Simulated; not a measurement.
# SnC$_{62}$ (charge +1): geometry relaxation (part 1 of 3)

- system: SnC$_{62}$ (defect cell, 63 atoms in the cell, total charge +1)
- method: DFT, PBEsol, PAW, plane waves

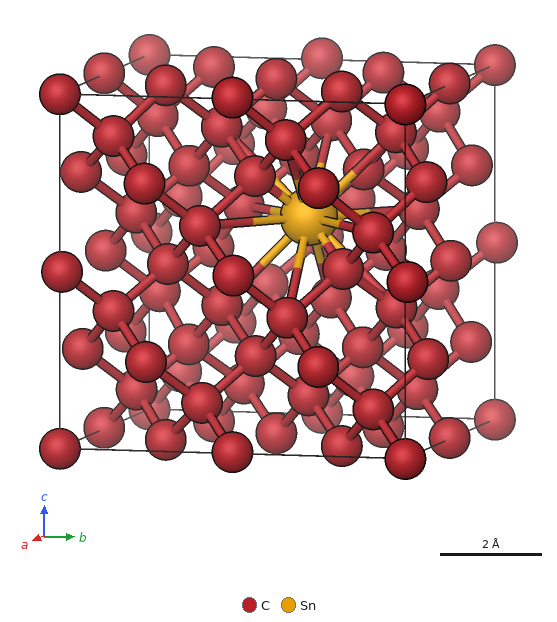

Figure 1. The input geometry (ball-and-stick view of the cell of the calculation, seen slightly off an axis). An atom can appear more than once, as a periodic image.

Results in brief

- outcome: converged
- electrons treated: 261
- free energy: −21247.1306 eV
- Fermi energy: 14.783 eV
- net moment of the cell: 1.00 μB
- largest force (length of the vector) at the end: 0.008 eV/Å
- hardware: 1 × NVIDIA H100 80GB HBM3, 4 threads of AMD EPYC, 65 GiB of memory available, shared host
- wall time: 32 s (CPU time 49 s)
- peak memory: 1.2 GiB

The cell is charged and computed with a neutralising background, so its energy and pressure depend on the cell and aren't those of a real crystal. The k-point mesh is coarse for a cell of this size, so the results may not be converged.

The input
```yaml
crystal:
  lattice:
    - [7.107606, 0.000000, 0.000000]
    - [0.000000, 7.107606, 0.000000]
    - [0.000000, 0.000000, 7.107606]
  atoms:
    - { symbol: C, position: [0.000236, 0.000999, 0.998969] }
    - { symbol: C, position: [0.001189, 0.007413, 0.498393] }
    - { symbol: C, position: [0.999959, 0.500387, 0.003766] }
    - { symbol: C, position: [0.001131, 0.503274, 0.501983] }
    - { symbol: C, position: [0.500815, 0.999769, 0.002785] }
    - { symbol: C, position: [0.495935, 0.002861, 0.502003] }
    - { symbol: C, position: [0.504994, 0.499154, 0.002193] }
    - { symbol: C, position: [0.125077, 0.124916, 0.123656] }
    - { symbol: C, position: [0.131738, 0.128392, 0.617797] }
    - { symbol: C, position: [0.127078, 0.624071, 0.125083] }
    - { symbol: C, position: [0.124647, 0.627428, 0.623327] }
    - { symbol: C, position: [0.622680, 0.125102, 0.127662] }
    - { symbol: C, position: [0.621495, 0.123736, 0.626635] }
    - { symbol: C, position: [0.627681, 0.623840, 0.126245] }
    - { symbol: C, position: [0.248349, 0.252154, 0.999659] }
    - { symbol: C, position: [0.250651, 0.251075, 0.492885] }
    - { symbol: C, position: [0.253984, 0.743907, 0.998561] }
    - { symbol: C, position: [0.250005, 0.750848, 0.498087] }
    - { symbol: C, position: [0.752318, 0.243105, 0.003714] }
    - { symbol: C, position: [0.753532, 0.249601, 0.500060] }
    - { symbol: C, position: [0.749079, 0.751965, 0.000355] }
    - { symbol: C, position: [0.745525, 0.754354, 0.499533], spin: 0.143 }
    - { symbol: C, position: [0.377719, 0.372042, 0.124679] }
    - { symbol: C, position: [0.371982, 0.370181, 0.626544], spin: 0.143 }
    - { symbol: C, position: [0.375917, 0.873897, 0.122841] }
    - { symbol: C, position: [0.373166, 0.877569, 0.630803] }
    - { symbol: C, position: [0.874822, 0.379962, 0.125406] }
    - { symbol: C, position: [0.876696, 0.374118, 0.624810] }
    - { symbol: C, position: [0.878095, 0.876423, 0.121613] }
    - { symbol: C, position: [0.882216, 0.877089, 0.620869] }
    - { symbol: C, position: [0.252173, 0.997483, 0.246003] }
    - { symbol: C, position: [0.252454, 0.999916, 0.744147] }
    - { symbol: C, position: [0.247844, 0.497475, 0.253299] }
    - { symbol: C, position: [0.249768, 0.500040, 0.753526] }
    - { symbol: C, position: [0.750239, 0.002235, 0.253067] }
    - { symbol: C, position: [0.753131, 0.998216, 0.752461] }
    - { symbol: C, position: [0.756907, 0.504460, 0.247995] }
    - { symbol: C, position: [0.748314, 0.500284, 0.754669], spin: 0.143 }
    - { symbol: C, position: [0.373725, 0.127787, 0.377335] }
    - { symbol: C, position: [0.373527, 0.121695, 0.871383] }
    - { symbol: C, position: [0.375971, 0.623609, 0.374011], spin: 0.143 }
    - { symbol: C, position: [0.380658, 0.625768, 0.874395] }
    - { symbol: C, position: [0.876408, 0.124093, 0.377468] }
    - { symbol: C, position: [0.879823, 0.124812, 0.871308] }
    - { symbol: C, position: [0.876768, 0.626984, 0.372961] }
    - { symbol: C, position: [0.876647, 0.622711, 0.873814] }
    - { symbol: C, position: [0.002566, 0.250624, 0.251293] }
    - { symbol: C, position: [0.994672, 0.244439, 0.753408] }
    - { symbol: C, position: [0.995669, 0.747495, 0.250740] }
    - { symbol: C, position: [0.999592, 0.749875, 0.755556] }
    - { symbol: C, position: [0.502712, 0.244943, 0.245420] }
    - { symbol: C, position: [0.503396, 0.246563, 0.749258] }
    - { symbol: C, position: [0.497368, 0.747302, 0.250843] }
    - { symbol: C, position: [0.504841, 0.751892, 0.753738], spin: 0.143 }
    - { symbol: C, position: [0.122748, 0.375034, 0.377015] }
    - { symbol: C, position: [0.125192, 0.371568, 0.872279] }
    - { symbol: C, position: [0.125706, 0.870505, 0.377568] }
    - { symbol: C, position: [0.126106, 0.873328, 0.877701] }
    - { symbol: C, position: [0.622378, 0.372761, 0.373041], spin: 0.143 }
    - { symbol: C, position: [0.621364, 0.371144, 0.875820] }
    - { symbol: C, position: [0.624968, 0.878115, 0.380832] }
    - { symbol: C, position: [0.625885, 0.876656, 0.875219] }
    - { symbol: Sn, position: [0.623759, 0.623969, 0.629489], spin: 0.143 }
  symmetry: { detect: false }
kpoints:
  mp_grid: { grid: [1, 1, 1], shift: [0.25, 0.25, 0.25] }
hamiltonian:
  xc: pbesol
total_charge: 1
magnetization:
  spin_polarized: true
scf:
  occupations: { method: fermi_dirac, width: 0.01 }
relax:
  f_tol: 0.03
  max_steps: 80
  escape_saddle: false
  adjacent_minimum: "off"
output:
  forces: true
  eigenvalues: true
  populations: true
  charged_corrections: { epsilon: 5.7 }
```

Command:
```bash
dft run in.yaml --threads 4 --pin off --max-ram 61750MiB --runs-dir r --events-out ev --progress --plain --backend cuda --devices 0, --max-vram 37GiB
```

The program's output
```
Pseudopotentials: kind: paw
Functional definition: PBEsol
  exchange = pbesol_x
  correlation = pbesol_c
Crystal: 63 atoms, lattice volume = 359.062 Å³
Basis set: ecut = 420 eV, 7075 PW (Γ), exchange–correlation on 96×96×96 points (8 copies of the dense FFT grid, shifted against one another)
Bands: 195, of which v1, the nominal top of the filled ones, is band 131 counted from 1 (130 counted from 0)
Symmetry: 1 space group operations
k-points: 1
Non-local potential: C, projectors of the file, l = 0: 2, l = 1: 2, l = 2: 1
Non-local potential: Sn, projectors of the file, l = 0: 2, l = 1: 2, l = 2: 2, l = 3: 2
PAW form: soft (Blöchl's): semilocal exchange-correlation on the pseudo side does not see the compensation charge
PAW frozen core: C, regenerated for the run's functional, and the local potential with it (the file was generated under x = pbe(κ = 0.804, μ = 0.2195149727645171), c = pbe(β = 0.06672455060314922))
PAW frozen core: Sn, regenerated for the run's functional, and the local potential with it (the file was generated under x = pbe(κ = 0.804, μ = 0.2195149727645171), c = pbe(β = 0.06672455060314922))
PAW one-centre angular grid: C, 110 points (default); XC on 64 Gauss nodes
PAW one-centre angular grid: Sn, 590 points (default); XC on 64 Gauss nodes
Initial density: superposition of atomic densities (chi_scale 0.1, normalization cell, long waves kept (reshape's long-wave potential 0.23 eV rms))
Starting moments: Σ|m| = 1.001 μB on 7 of 63 sites
Initial wavefunctions: pseudopotential atomic-orbital guess
Functional: x = pbesol(κ = 0.804, μ = 0.12345679012345678), c = pbesol(β = 0.046)
SCF iter   1: F=—  HF=-21247.770899 eV  |F-HF|=—  |Δ(HF+E_count)|=         —  Δρ=7.55e-2 (↑7.45e-2 ↓7.55e-2)  dr2=6.54e1  dr2_m=1.80e-1  M=1.000 μB ∫|m|=1.066 μB  β_m=0.30  ethr=3.10e-3  ⟨swp⟩=8.0  Hψ=1895  notcnv=0  defer=49
preconditioner: auto → Resta (q_TF=auto, 2.587 Å⁻¹)  ε∞=4.2  [insulator: Δε(μ)=0.072 eV  Ē_g=17.603 eV  σ=0.010 eV  W_gap=0.95  n_scr=92 (ndim 8)  ℏωp=31.7 eV  f_vac=0.000  D(μ)=5.06/eV (n_scr^D=26)  ε∞_Penn≈4.2]
spin=Collinear: Resta preconditioning applied to the charge; magnetization (m = ρ↑ − ρ↓) channel mixes plain (no charge-response kernel on spin).
SCF iter   2: F=—  HF=-21237.135730 eV  |F-HF|=—  |Δ(HF+E_count)|=    1.06e1  Δρ=5.31e-2 (↑5.31e-2 ↓5.24e-2)  dr2=3.13e1  dr2_m=1.61e-1  M=1.000 μB ∫|m|=1.075 μB  β_m=0.30  ethr=3.10e-3  ⟨swp⟩=3.0  Hψ=745  notcnv=0  defer=108
SCF iter   3: F=—  HF=-21228.108039 eV  |F-HF|=—  |Δ(HF+E_count)|=    9.03e0  Δρ=2.18e-2 (↑2.18e-2 ↓1.71e-2)  dr2=5.36e0  dr2_m=6.72e-2  M=1.000 μB ∫|m|=1.072 μB  β_m=0.30  ethr=3.10e-3  ⟨swp⟩=4.0  Hψ=630  notcnv=0  defer=108
SCF iter   4: F=—  HF=-21227.099361 eV  |F-HF|=—  |Δ(HF+E_count)|=    1.01e0  Δρ=1.42e-2 (↑1.42e-2 ↓9.48e-3)  dr2=2.10e0  dr2_m=5.18e-2  M=1.000 μB ∫|m|=1.089 μB  β_m=0.30  ethr=2.05e-3  ⟨swp⟩=3.0  Hψ=578  notcnv=0  defer=112
SCF iter   5: F=—  HF=-21226.999757 eV  |F-HF|=—  |Δ(HF+E_count)|=   9.96e-2  Δρ=1.43e-2 (↑1.43e-2 ↓5.52e-3)  dr2=1.86e0  dr2_m=1.03e-1  M=1.000 μB ∫|m|=1.089 μB  β_m=0.30  ethr=8.03e-4  ⟨swp⟩=4.0  Hψ=590  notcnv=0  defer=112
SCF iter   6: F=—  HF=-21226.768188 eV  |F-HF|=—  |Δ(HF+E_count)|=   2.32e-1  Δρ=7.83e-3 (↑7.83e-3 ↓2.88e-3)  dr2=3.45e-1  dr2_m=4.68e-2  M=1.000 μB ∫|m|=1.092 μB  β_m=0.30  ethr=7.12e-4  ⟨swp⟩=3.0  Hψ=497  notcnv=0  defer=112
SCF iter   7: F=—  HF=-21226.838536 eV  |F-HF|=—  |Δ(HF+E_count)|=   7.03e-2  Δρ=1.07e-2 (↑1.07e-2 ↓2.50e-3)  dr2=7.93e-1  dr2_m=7.28e-2  M=1.000 μB ∫|m|=1.117 μB  β_m=0.30  ethr=1.32e-4  ⟨swp⟩=3.5  Hψ=450  notcnv=0  defer=112
SCF iter   8: F=—  HF=-21226.819352 eV  |F-HF|=—  |Δ(HF+E_count)|=   1.92e-2  Δρ=8.63e-3 (↑8.63e-3 ↓1.81e-3)  dr2=4.97e-1  dr2_m=4.75e-2  M=1.000 μB ∫|m|=1.123 μB  β_m=0.30  ethr=1.32e-4  ⟨swp⟩=2.5  Hψ=351  notcnv=0  defer=112
SCF iter   9: F=—  HF=-21226.782847 eV  |F-HF|=—  |Δ(HF+E_count)|=   3.65e-2  Δρ=2.01e-3 (↑2.01e-3 ↓8.84e-4)  dr2=1.84e-2  dr2_m=4.85e-3  M=1.000 μB ∫|m|=1.083 μB  β_m=0.30  ethr=1.32e-4  ⟨swp⟩=3.0  Hψ=332  notcnv=0  defer=112
SCF iter  10: F=—  HF=-21226.787238 eV  |F-HF|=—  |Δ(HF+E_count)|=   4.39e-3  Δρ=3.82e-3 (↑3.82e-3 ↓7.41e-4)  dr2=7.11e-2  dr2_m=1.32e-2  M=1.000 μB ∫|m|=1.083 μB  β_m=0.30  ethr=7.03e-6  ⟨swp⟩=3.0  Hψ=537  notcnv=0  defer=112
SCF iter  11: F=—  HF=-21226.786609 eV  |F-HF|=—  |Δ(HF+E_count)|=   6.28e-4  Δρ=1.14e-3 (↑1.14e-3 ↓6.16e-4)  dr2=3.18e-3  dr2_m=2.19e-3  M=1.000 μB ∫|m|=1.085 μB  β_m=0.30  ethr=7.03e-6  ⟨swp⟩=3.0  Hψ=336  notcnv=0  defer=112
SCF iter  12: F=—  HF=-21226.787557 eV  |F-HF|=—  |Δ(HF+E_count)|=   9.47e-4  Δρ=1.31e-3 (↑1.31e-3 ↓5.32e-4)  dr2=9.43e-3  dr2_m=1.80e-3  M=1.000 μB ∫|m|=1.091 μB  β_m=0.30  ethr=1.22e-6  ⟨swp⟩=3.0  Hψ=464  notcnv=0  defer=112
Mixer restart at iter 12: flushing history
spin-set hold released at iteration 12 (site moments contracting): the magnetisation degrees of freedom join the quasi-Newton model from the next iteration; the mixer history was flushed
SCF iter  13: F=—  HF=-21226.789136 eV  |F-HF|=—  |Δ(HF+E_count)|=   1.58e-3  Δρ=3.16e-3 (↑3.16e-3 ↓4.28e-4)  dr2=5.22e-2  dr2_m=8.25e-3  M=1.000 μB ∫|m|=1.093 μB  β_m=0.20  ethr=1.22e-6  ⟨swp⟩=2.5  Hψ=422  notcnv=0  defer=112  recentre
SCF iter  14: F=—  HF=-21226.787690 eV  |F-HF|=—  |Δ(HF+E_count)|=   1.45e-3  Δρ=4.74e-4 (↑4.74e-4 ↓4.26e-4)  dr2=5.84e-5  dr2_m=6.50e-4  M=1.000 μB ∫|m|=1.090 μB  β_m=0.06  ethr=1.22e-6  ⟨swp⟩=3.0  Hψ=372  notcnv=0  defer=112
SCF iter  15: F=—  HF=-21226.787834 eV  |F-HF|=—  |Δ(HF+E_count)|=   1.44e-4  Δρ=5.60e-4 (↑5.60e-4 ↓3.89e-4)  dr2=4.22e-4  dr2_m=6.86e-4  M=1.000 μB ∫|m|=1.091 μB  β_m=0.09  ethr=8.62e-9  ⟨swp⟩=18.0  Hψ=3002  notcnv=0
SCF iter  16: F=—  HF=-21226.788040 eV  |F-HF|=—  |Δ(HF+E_count)|=   2.06e-4  Δρ=4.04e-4 (↑4.04e-4 ↓3.37e-4)  dr2=8.15e-5  dr2_m=4.34e-4  M=1.000 μB ∫|m|=1.093 μB  β_m=0.24  ethr=2.24e-8  ⟨swp⟩=2.5  Hψ=466  notcnv=0
SCF iter  17: F=—  HF=-21226.788477 eV  |F-HF|=—  |Δ(HF+E_count)|=   4.37e-4  Δρ=3.97e-4 (↑3.97e-4 ↓1.93e-4)  dr2=3.39e-4  dr2_m=2.59e-4  M=1.000 μB ∫|m|=1.097 μB  β_m=0.66  ethr=2.24e-8  ⟨swp⟩=3.5  Hψ=613  notcnv=0
SCF iter  18: F=—  HF=-21226.788825 eV  |F-HF|=—  |Δ(HF+E_count)|=   3.47e-4  Δρ=6.25e-4 (↑6.25e-4 ↓4.33e-5)  dr2=1.83e-3  dr2_m=3.53e-4  M=1.000 μB ∫|m|=1.103 μB  β_m=0.28  ethr=2.24e-8  ⟨swp⟩=4.0  Hψ=678  notcnv=0  recentre
SCF iter  19: F=—  HF=-21226.788685 eV  |F-HF|=—  |Δ(HF+E_count)|=   1.39e-4  Δρ=1.43e-4 (↑1.43e-4 ↓1.06e-4)  dr2=1.36e-5  dr2_m=4.73e-5  M=1.000 μB ∫|m|=1.100 μB  β_m=0.54  ethr=2.24e-8  ⟨swp⟩=3.5  Hψ=576  notcnv=0
SCF iter  20: F=—  HF=-21226.788857 eV  |F-HF|=—  |Δ(HF+E_count)|=   1.72e-4  Δρ=1.42e-4 (↑1.42e-4 ↓2.66e-5)  dr2=9.46e-5  dr2_m=1.94e-5  M=1.000 μB ∫|m|=1.104 μB  β_m=0.74  ethr=5.22e-9  ⟨swp⟩=12.5  Hψ=2203  notcnv=0
relax step   1: F+E_penalty+E_count = -21226.78886086 eV  Δ(F+E_penalty+E_count) = +0.000e0 eV  max|allowed force component| = 2.316e1 eV/Å  Δτ_max = 0.0000 Å  (26 SCF iters, dr2 threshold 2.25e-5 eV, accepted)
Initial density: handed on by an earlier stage of this run
Starting moments: Σ|m| = 1.001 μB on 7 of 63 sites; this step starts from the density that it was given
Initial wavefunctions: those handed on with the density
preconditioner: auto → Resta (q_TF=auto, 2.587 Å⁻¹)  ε∞=4.3  [insulator: Δε(μ)=0.035 eV  Ē_g=17.362 eV  σ=0.010 eV  W_gap=0.71  n_scr=92 (ndim 8)  ℏωp=31.7 eV  f_vac=0.000  D(μ)=24.86/eV (n_scr^D=256)  ε∞_Penn≈4.3]
spin=Collinear: Resta preconditioning applied to the charge; magnetization (m = ρ↑ − ρ↓) channel mixes plain (no charge-response kernel on spin).
relax step   2: F+E_penalty+E_count = -21242.17668018 eV  Δ(F+E_penalty+E_count) = -1.539e1 eV  max|allowed force component| = 8.536e0 eV/Å  Δτ_max = 0.1987 Å  (12 SCF iters, dr2 threshold 1.00e-4 eV, accepted)
preconditioner: auto → Kerker (q_TF=auto, 2.587 Å⁻¹)  [metal: Δε(μ)=0.017 eV  Ē_g=17.367 eV  σ=0.010 eV  W_gap=0.40  n_scr=92 (ndim 8)  ℏωp=31.7 eV  f_vac=0.000  D(μ)=42.02/eV (n_scr^D=618)]
spin=Collinear: Kerker preconditioning applied to the charge; magnetization (m = ρ↑ − ρ↓) channel mixes plain (no charge-response kernel on spin).
```
